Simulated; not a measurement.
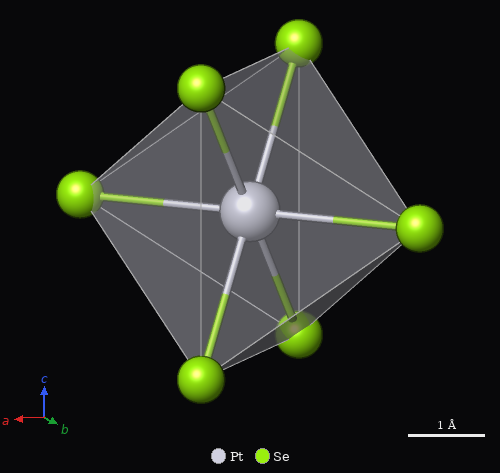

Coordination of Pt in PtSe₂ (P4_2/mnm). Shape measures S are computed against regular polyhedra or, for capped shapes, the nearer of the equal-edge and equal-bond forms. Origin: coordinates from a relaxation with the program, DFT, r2SCAN+rVV10, plane waves, PAW.

Q: What geometry does the central atom have?

A: PtSe6: a clearly distorted octahedron (coordination number 6, S = 1.05; next best trigonal prism, S = 15.9).

Q: Does the central atom sit at the centroid of its ligands?

A: Yes, to within 0.01 Å; the site symmetry is mmm.

Q: How long are the bonds?

A: 2 × Pt–Se 2.50 Å and 4 × Pt–Se 2.52 Å. The next neighbour, not counted, lies at 3.98 Å.

Time and hardware: the r2SCAN+rVV10 relaxation behind this (6 atoms in its input) took 46 s on 2 threads of AMD EPYC 7R13 (Zen 3), with a peak memory of 1.1 GiB. The host was shared, so the time is rough. The program was a development build.
